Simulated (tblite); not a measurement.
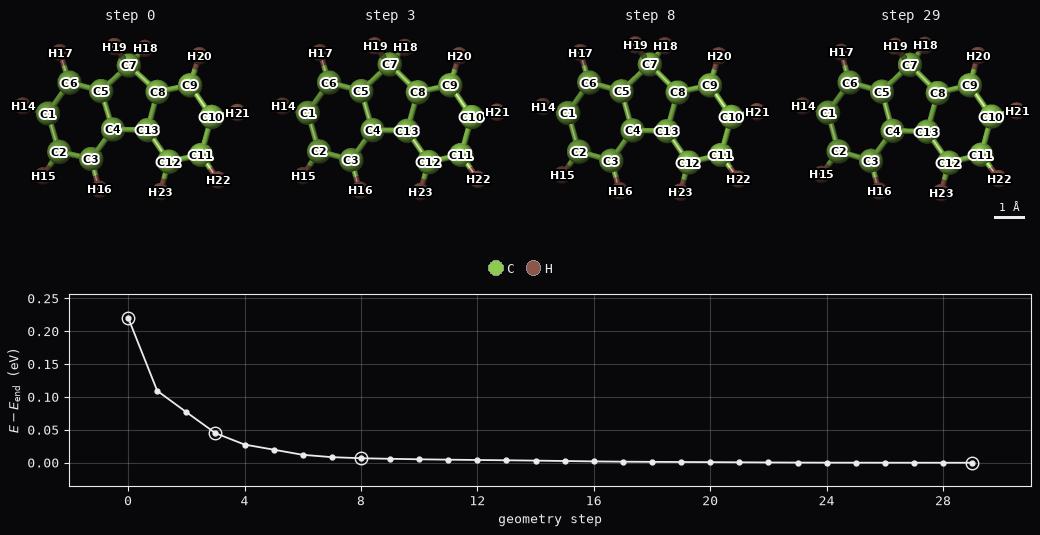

Frames of a relaxation of C13H10, marked on the history of the run. The picture is a ball-and-stick view, seen from a free direction.

All numbers below come from GFN2-xTB geometry optimisation, gas phase (tblite). 

Q: Describe the path.

A: The energy falls by 0.221 eV in 29 geometry steps. H18 moves most after the best rigid fit: 0.13 Å. By element the largest moves are H 0.13 Å, C 0.07 Å. Among the contacts that change: C5–C7 1.467 → 1.502 Å, C8–C13 1.381 → 1.404 Å, C2–C3 1.364 → 1.385 Å, C5–C6 1.359 → 1.379 Å. Among the angles between lasting bonds that change: H18–C7–H19 112.2° → 107.4°, C8–C7–H18 107.4° → 111.6°, C7–C8–C9 133.3° → 129.2°. The run took 0.2 s on 2 threads of Intel(R) Xeon(R) 6975P-C, with other jobs on the host. From step 0 to 3: C7 moves most (0.05 Å), energy −0.176 eV. From step 3 to 8: H18 moves most (0.07 Å), energy −0.038 eV. From step 8 to 29: H19 moves most (0.06 Å), energy −0.007 eV.
